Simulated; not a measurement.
Run report: C₂H₉BO, geometry relaxation (part 2 of 2)

C₂H₉BO; RKS PBE-D4/6-31G*. The input holds or restrains some coordinates. It belongs to a series of runs on one base structure; here: pulled along the bonds that form and break, towards end B.

Geometry of the input (Å):
```
B  0.0000  0.0000  0.0000
C  0.0000  0.0000  1.9500
H  -0.9996  -0.3092  2.3205
H  0.7676  -0.7111  2.3205
H  0.2320  1.0203  2.3205
H  1.0305  0.0000  -0.5950
H  -1.0305  0.0000  -0.5950
O  -0.2190  -1.6079  0.5392
C  -0.7634  -2.6617  -0.2415
H  -0.1565  -3.5801  -0.0990
H  -1.8088  -2.8567  0.0767
H  -0.7512  -2.3734  -1.3133
H  -0.1495  -1.0979  1.5797
```

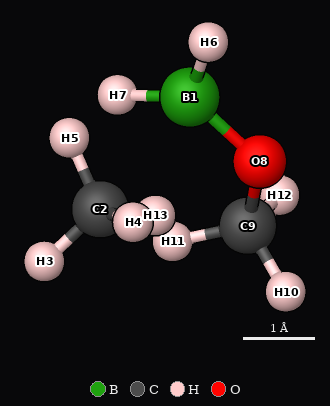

Fig. 1: The geometry at step 12 of the log (ball-and-stick view, seen at a tilt; atoms are numbered from 1 in the order of the input).

Trajectory as extended XYZ, continued
```
13
Properties=species:S:1:pos:R:3:forces:R:3 step=4 energy=-4933.40207
B    -0.0344   -0.3532   -0.3625   -0.2129  -0.7367   0.2540
C    -0.0033    0.0626    2.3940   -0.2812  -1.5123   1.1333
H    -1.0589   -0.2466    2.5297   -0.1802   1.0963   2.6074
H     0.8350   -0.6711    2.5412    0.4526   1.0573   2.7660
H     0.2556    1.1119    2.3038   -0.0128  -0.1639  -1.3421
H     1.0759    0.0683   -0.6004   -0.2170   0.4754   0.2978
H    -1.1100    0.1054   -0.6497   -0.0118   0.4899  -0.1988
O    -0.0389   -1.6708    0.0236    2.3365   1.7181   1.5775
C    -0.7882   -2.7211   -0.3704   -0.8612  -1.1448  -0.9164
H    -0.1840   -3.6179   -0.1372   -0.3637  -0.2903  -0.3369
H    -1.8093   -2.8487    0.0765    0.2419   0.3313  -0.0490
H    -0.8300   -2.4981   -1.4342   -0.9253  -1.3961  -0.8729
H    -0.1575   -0.8982    1.9488    0.0353   0.0757  -4.9199
13
Properties=species:S:1:pos:R:3:forces:R:3 step=5 energy=-4935.36252
B    -0.0306   -0.3668   -0.3730    0.0111  -1.1672  -0.2803
C    -0.0059    0.0574    2.4373   -0.5552  -2.8159   0.5503
H    -1.0578   -0.1938    2.7172    0.5488   1.1351   2.0765
H     0.8401   -0.6225    2.7295   -0.1463   1.2897   2.0937
H     0.2497    1.0985    2.2376   -0.1010  -0.3060  -0.9553
H     1.0647    0.1099   -0.5837   -0.2648   0.4198   0.4036
H    -1.1077    0.1265   -0.6563    0.1601   0.0812   0.1274
O     0.0659   -1.7209   -0.1021    1.3481   1.9172   0.7968
C    -0.7935   -2.7529   -0.4175   -0.3738  -0.5167  -0.5077
H    -0.2130   -3.6527   -0.1679   -0.3359  -0.4531  -0.3085
H    -1.7922   -2.8215    0.0823    0.2857   0.4625   0.0113
H    -0.8925   -2.5896   -1.4905   -0.7912  -1.1130  -0.5718
H    -0.1757   -0.8492    1.8504    0.2145   1.0665  -3.4359
13
Properties=species:S:1:pos:R:3:forces:R:3 step=6 energy=-4936.86235
B    -0.0228   -0.3861   -0.3765    0.4268  -1.3184  -0.6465
C    -0.0146    0.0257    2.4434   -0.7530  -2.6041   0.4293
H    -1.0364   -0.1336    2.9015    1.0970   0.8136   0.7598
H     0.8308   -0.5616    2.9060   -0.6132   1.0922   0.7088
H     0.2358    1.0634    2.1869   -0.1194  -0.3348  -0.4017
H     1.0519    0.1536   -0.5421   -0.2886   0.3259   0.3916
H    -1.1032    0.1249   -0.6344    0.1711  -0.1813   0.2792
O     0.1669   -1.7607   -0.2246    0.0686   1.6435   0.3974
C    -0.7919   -2.7769   -0.4569    0.1136  -0.0085  -0.3782
H    -0.2457   -3.6916   -0.1957   -0.2831  -0.4299  -0.2233
H    -1.7654   -2.7712    0.0951    0.4269   0.5180  -0.0065
H    -0.9576   -2.6809   -1.5365   -0.5755  -0.7907  -0.1965
H    -0.1964   -0.7827    1.6969    0.3289   1.2746  -1.1134
13
Properties=species:S:1:pos:R:3:forces:R:3 step=7 energy=-4937.53395
B     0.0245   -0.4367   -0.4088    0.7242  -0.5059  -0.0236
C    -0.0464   -0.0198    2.4097   -0.4694  -1.2753   0.8343
H    -0.9880   -0.0868    3.0475    0.8802   0.2826  -0.6216
H     0.8029   -0.4633    3.0110   -0.5619   0.5284  -0.4928
H     0.1703    1.0164    2.1042   -0.0590  -0.1921  -0.0046
H     1.0598    0.2461   -0.3733   -0.6473  -0.3481  -0.0863
H    -1.0887    0.0845   -0.5059    0.3511  -0.4530  -0.0503
O     0.2790   -1.8071   -0.3746   -0.8777   0.9010  -0.0817
C    -0.7809   -2.7947   -0.5043    0.0881   0.3269  -0.2723
H    -0.3137   -3.7564   -0.2401   -0.1380  -0.0557  -0.0208
H    -1.6917   -2.6354    0.1441    0.7212   0.2237  -0.3586
H    -1.0743   -2.8065   -1.5777   -0.1523  -0.1917   0.3748
H    -0.2012   -0.7179    1.5315    0.1409   0.7591   0.8035
13
Properties=species:S:1:pos:R:3:forces:R:3 step=8 energy=-4937.67583
B     0.0286   -0.4592   -0.3792    0.4439  -0.7923  -0.3186
C    -0.0516   -0.0580    2.4120   -0.1433  -0.4282   0.3151
H    -0.9731   -0.1112    3.0316    0.2648   0.1103  -0.2046
H     0.8092   -0.4221    3.0120   -0.1880   0.2241  -0.1753
H     0.1223    0.9735    2.0606   -0.0197  -0.1768   0.0504
H     0.9943    0.2483   -0.4034    0.1204   0.1549   0.0766
H    -1.0929   -0.0258   -0.4797   -0.1401  -0.1101  -0.0160
O     0.3153   -1.8122   -0.3590   -0.3088   0.6512  -0.4702
C    -0.7591   -2.7538   -0.5212    0.0262   0.1493   0.3038
H    -0.3838   -3.7376   -0.1906   -0.0847   0.0285  -0.0630
H    -1.6201   -2.4521    0.1088   -0.0071  -0.1565  -0.1556
H    -1.0689   -2.8058   -1.5813    0.0134  -0.0360   0.1010
H    -0.1684   -0.7617    1.5529    0.0229   0.3816   0.5565
13
Properties=species:S:1:pos:R:3:forces:R:3 step=9 energy=-4937.70111
B     0.0393   -0.4027   -0.3839   -0.1239  -0.9532  -0.2776
C    -0.0418   -0.0994    2.4056   -0.0433  -0.1538   0.0770
H    -0.9387   -0.1625    3.0393   -0.0068   0.0209   0.0333
H     0.8547   -0.3635    2.9873   -0.0114   0.0483   0.0161
H     0.0606    0.9193    2.0047   -0.0016  -0.0016   0.0116
H     1.0268    0.2761   -0.3367    0.0912   0.0656  -0.0455
H    -1.0808    0.0457   -0.4814   -0.0243   0.0148   0.0038
O     0.2575   -1.7646   -0.4031    0.1704   0.4712  -0.2488
C    -0.7770   -2.7473   -0.5124   -0.0239   0.1866   0.0200
H    -0.4015   -3.6888   -0.0758    0.0046   0.0793   0.0027
H    -1.6954   -2.4392    0.0187   -0.0176   0.0353  -0.0137
H    -1.0163   -2.9221   -1.5750   -0.0104  -0.0053  -0.0200
H    -0.1357   -0.8287    1.5760   -0.0029   0.1921   0.4410
13
Properties=species:S:1:pos:R:3:forces:R:3 step=11 energy=-4937.72434 accepted=F
B     0.0490   -0.4116   -0.3887    0.2416  -0.8361  -0.2877
C    -0.0209   -0.1617    2.4098    0.3888   0.0736   0.1212
H    -0.9051   -0.3316    3.0472    0.0836  -0.0043  -0.0160
H     0.9074   -0.1309    3.0381   -0.5399  -0.0302  -0.3477
H    -0.1356    0.8186    1.8898    0.0629  -0.4418   0.1755
H     1.0219    0.3038   -0.3913   -0.0628  -0.0647   0.0078
H    -1.0893    0.0030   -0.4500    0.0549  -0.0099   0.0152
O     0.2985   -1.7743   -0.4083   -0.2878   0.8494  -0.2726
C    -0.8027   -2.6860   -0.5148   -0.1233  -0.1860   0.0139
H    -0.5560   -3.5941    0.0760   -0.0771   0.2234  -0.1457
H    -1.7514   -2.2409   -0.1353    0.2669  -0.1053  -0.1222
H    -0.9354   -2.9754   -1.5802    0.0156   0.0285   0.2605
H     0.0712   -0.9966    1.6711   -0.0233   0.5033   0.5979
13
Properties=species:S:1:pos:R:3:forces:R:3 step=12 energy=-4937.73377
B     0.0440   -0.4078   -0.3917    0.1601  -0.8553  -0.2567
C    -0.0297   -0.1491    2.4043    0.0857   0.0296   0.1919
H    -0.9163   -0.2770    3.0443    0.0050  -0.0087   0.0017
H     0.8892   -0.2253    3.0134   -0.1229   0.0101  -0.0719
H    -0.0648    0.8464    1.9288   -0.0040  -0.1082   0.0361
H     1.0171    0.3008   -0.3845    0.0014  -0.0017  -0.0103
H    -1.0910    0.0097   -0.4569    0.0085   0.0029   0.0018
O     0.2921   -1.7680   -0.4038   -0.1299   0.7369  -0.3089
C    -0.7898   -2.6994   -0.5081   -0.0614  -0.0621   0.0089
H    -0.5086   -3.6151    0.0435   -0.0318   0.0931  -0.0329
H    -1.7290   -2.2875   -0.0894    0.0768  -0.0276  -0.0525
H    -0.9516   -2.9618   -1.5710    0.0155   0.0067   0.0910
H    -0.0099   -0.9434    1.6345   -0.0029   0.1841   0.4017
13
Properties=species:S:1:pos:R:3:forces:R:3 step=13 energy=-4937.74400
B     0.0431   -0.3945   -0.3972    0.1668  -0.8393  -0.2860
C    -0.0216   -0.1706    2.4029    0.1024  -0.1041   0.1936
H    -0.9193   -0.3260    3.0240    0.0484  -0.0073  -0.0321
H     0.8817   -0.1723    3.0413   -0.1462   0.0170  -0.0841
H    -0.0994    0.8042    1.8920    0.0082  -0.0977   0.0253
H     1.0208    0.3102   -0.4038   -0.0250  -0.0175   0.0034
H    -1.0909    0.0283   -0.4515    0.0157  -0.0024   0.0143
O     0.2854   -1.7553   -0.4148   -0.1513   0.7369  -0.2960
C    -0.7994   -2.6853   -0.5031   -0.0410  -0.0427  -0.0123
H    -0.5350   -3.5776    0.0914   -0.0251   0.0577  -0.0160
H    -1.7461   -2.2541   -0.1243    0.0679  -0.0090  -0.0375
H    -0.9375   -2.9912   -1.5574    0.0189   0.0122   0.0825
H     0.0699   -0.9935    1.6637   -0.0396   0.2963   0.4449
13
Properties=species:S:1:pos:R:3:forces:R:3 step=14 energy=-4937.74997
B     0.0447   -0.3765   -0.4126    0.1699  -0.8472  -0.2933
C    -0.0206   -0.2013    2.3902    0.0749  -0.0836   0.1994
H    -0.9288   -0.3880    2.9863    0.0370  -0.0034  -0.0314
H     0.8622   -0.1751    3.0532   -0.0938   0.0086  -0.0557
H    -0.1150    0.7721    1.8806    0.0026  -0.0770   0.0234
H     1.0222    0.3278   -0.4169   -0.0158  -0.0096  -0.0234
H    -1.0895    0.0464   -0.4540    0.0116  -0.0007   0.0246
O     0.2869   -1.7369   -0.4439   -0.1719   0.7482  -0.2333
C    -0.8009   -2.6667   -0.4822   -0.0367  -0.0065  -0.0339
H    -0.5464   -3.5225    0.1659   -0.0062   0.0274  -0.0071
H    -1.7480   -2.2108   -0.1369    0.0528   0.0042  -0.0270
H    -0.9324   -3.0309   -1.5169    0.0154  -0.0148   0.0379
H     0.1174   -1.0152    1.6507   -0.0400   0.2545   0.4198
13
Properties=species:S:1:pos:R:3:forces:R:3 step=15 energy=-4937.75394
B     0.0366   -0.3492   -0.4228    0.1492  -0.8372  -0.3342
C    -0.0021   -0.2480    2.3858    0.1090  -0.1532   0.2256
H    -0.9295   -0.5009    2.9303    0.1166   0.0170  -0.0554
H     0.8366   -0.1373    3.0991   -0.1540  -0.0249  -0.0955
H    -0.1468    0.7086    1.8566    0.0140  -0.0608   0.0181
H     1.0126    0.3543   -0.5064   -0.0360  -0.0134   0.0591
H    -1.0994    0.0733   -0.3925    0.0375  -0.0110  -0.0178
O     0.2761   -1.7093   -0.4613   -0.2089   0.7222  -0.3211
C    -0.8136   -2.6382   -0.4706   -0.1239  -0.1880   0.0825
H    -0.6196   -3.4129    0.3098   -0.1057   0.2758  -0.3004
H    -1.7825   -2.1273   -0.2605    0.2568  -0.1969  -0.0857
H    -0.8591   -3.1341   -1.4691    0.0108   0.1541   0.3611
H     0.2422   -1.0567    1.6648   -0.0654   0.3163   0.4638
13
Properties=species:S:1:pos:R:3:forces:R:3 step=16 energy=-4937.76187
B     0.0174   -0.3482   -0.4287    0.2217  -0.8487  -0.1451
C     0.0239   -0.2462    2.3792    0.0799  -0.1692   0.2719
H    -0.9222   -0.5449    2.8661    0.1285   0.0240  -0.0479
H     0.8137   -0.1136    3.1426   -0.1393  -0.0163  -0.1013
H    -0.1294    0.7107    1.8550    0.0166  -0.0338   0.0092
H     0.9969    0.3559   -0.4430   -0.0504  -0.0251  -0.0680
H    -1.1171    0.0746   -0.4253    0.0011   0.0004  -0.0431
O     0.2586   -1.7085   -0.4505   -0.2113   0.7631  -0.3310
C    -0.8279   -2.6395   -0.4692   -0.0597  -0.0895   0.0073
H    -0.6508   -3.4003    0.3167   -0.0369   0.1168  -0.1012
H    -1.8010   -2.1387   -0.2894    0.1174  -0.0642  -0.0313
H    -0.8523   -3.1470   -1.4542    0.0121   0.0611   0.1409
H     0.3417   -1.0321    1.6637   -0.0797   0.2815   0.4396
13
Properties=species:S:1:pos:R:3:forces:R:3 step=17 energy=-4937.76418
B     0.0162   -0.3392   -0.4251    0.1785  -0.8521  -0.4675
C     0.0268   -0.2608    2.3825    0.0414  -0.1240   0.2588
H    -0.9180   -0.5826    2.8545    0.0922   0.0242  -0.0448
H     0.8039   -0.1300    3.1563   -0.0801  -0.0164  -0.0729
H    -0.1340    0.7030    1.8744    0.0002  -0.0054   0.0016
H     0.9932    0.3644   -0.4757   -0.0176  -0.0086   0.0458
H    -1.1179    0.0839   -0.4655    0.0016  -0.0010   0.0882
O     0.2565   -1.6992   -0.4555   -0.1962   0.7555  -0.2300
C    -0.8290   -2.6308   -0.4579   -0.0101  -0.0293  -0.0028
H    -0.6623   -3.3665    0.3484   -0.0093   0.0321  -0.0074
H    -1.8019   -2.1288   -0.3042    0.0235  -0.0009  -0.0111
H    -0.8432   -3.1656   -1.4244    0.0221   0.0190   0.0329
H     0.3613   -1.0256    1.6555   -0.0461   0.2070   0.4092
13
Properties=species:S:1:pos:R:3:forces:R:3 step=18 energy=-4937.76832
B     0.0147   -0.3312   -0.4321    0.1429  -0.8654  -0.3422
C     0.0293   -0.2740    2.3772    0.0620  -0.1100   0.2407
H    -0.9100   -0.6010    2.8523    0.0352   0.0154  -0.0191
H     0.8019   -0.1212    3.1492   -0.0455  -0.0067  -0.0350
H    -0.1435    0.6800    1.8543    0.0016  -0.0151   0.0029
H     0.9901    0.3730   -0.4815    0.0013   0.0013   0.0157
H    -1.1206    0.0915   -0.4472    0.0128  -0.0063   0.0278
O     0.2548   -1.6912   -0.4547   -0.1887   0.7688  -0.2857
C    -0.8303   -2.6229   -0.4541   -0.0126  -0.0411   0.0107
H    -0.6815   -3.3355    0.3777   -0.0187   0.0481  -0.0406
H    -1.8057   -2.1150   -0.3358    0.0347  -0.0215  -0.0116
H    -0.8219   -3.1845   -1.4064    0.0134   0.0309   0.0637
H     0.3743   -1.0457    1.6644   -0.0384   0.2015   0.3726
```

Results in brief

| quantity | value |
| --- | --- |
| outcome | converged under the restraints of the input |
| total energy | −4937.7683 eV |
| mean-field energy | −4937.5944 eV |
| largest force (length of the vector) at the end, held atoms and coordinates included | 0.942 eV/Å |
| hardware | 1 thread of Arm Neoverse V2, 24 GiB of memory available, shared host |
| wall time | 41 s |
| peak memory | 0.13 GiB |
